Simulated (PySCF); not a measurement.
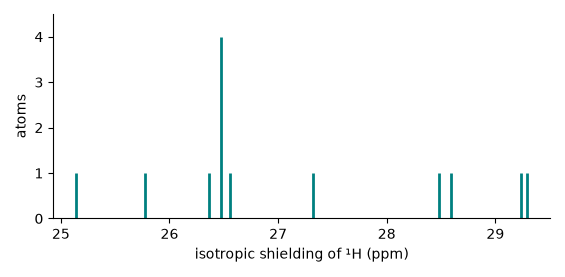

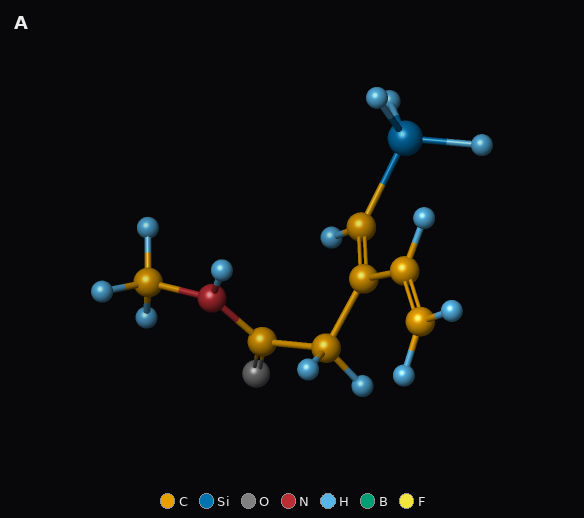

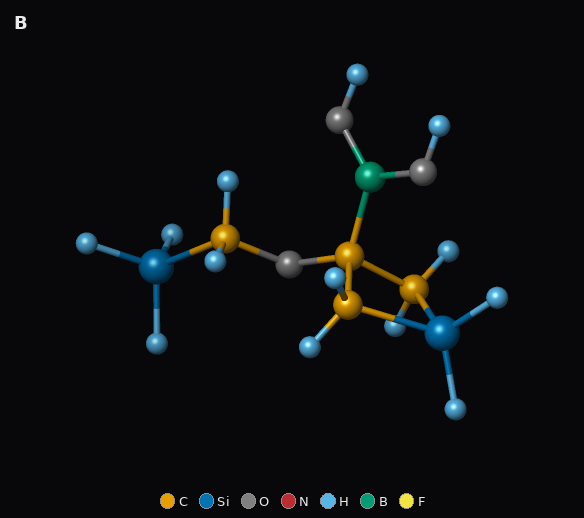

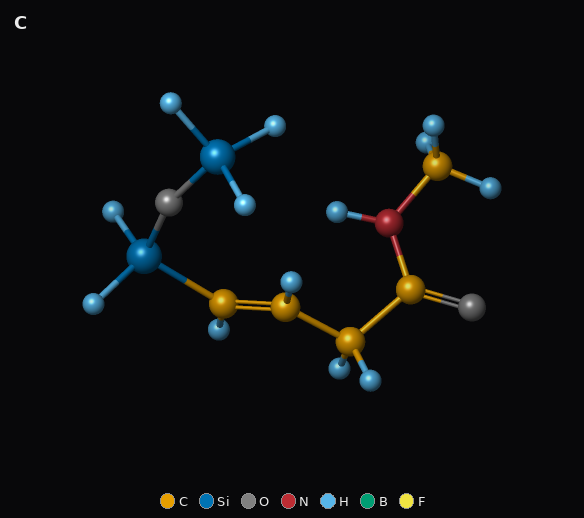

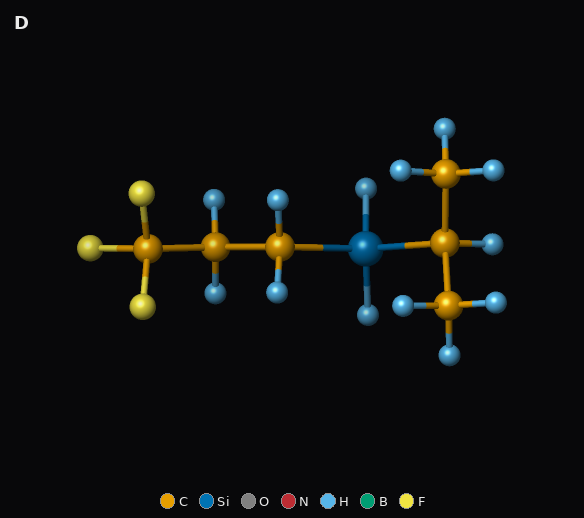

The sticks are computed shieldings of one of the molecules, for one fixed geometry (GFN2-xTB) with near-equal lines merged to their mean. Low shielding means a high chemical shift. Method: GIAO PBE0/pcSseg-1 NMR shielding, non-relativistic, gas phase (PySCF 2.14.0).

### Which molecule gives this pattern?

C, `CNC(=O)C/C=C/[SiH2]O[SiH3]`. Its 13 H atoms give lines at 25.14, 25.77, 26.36, 26.47 (4 atoms), 26.56, 27.32, 28.48, 28.59, 29.24, 29.30 ppm.

The geometry is semi-empirical. Around B, Si such bond lengths and angles can be off by a tenth of an ångström or more and by several degrees, and values that hang on the shape move with them.

Timing: 4 timed runs behind this (PBE0/pcSseg-1 NMR shielding; inputs of 23 atoms) took 1.7 to 2.4 min of wall time each, on one thread of Arm Neoverse N1. The hosts were shared with other jobs, which can slow a run.
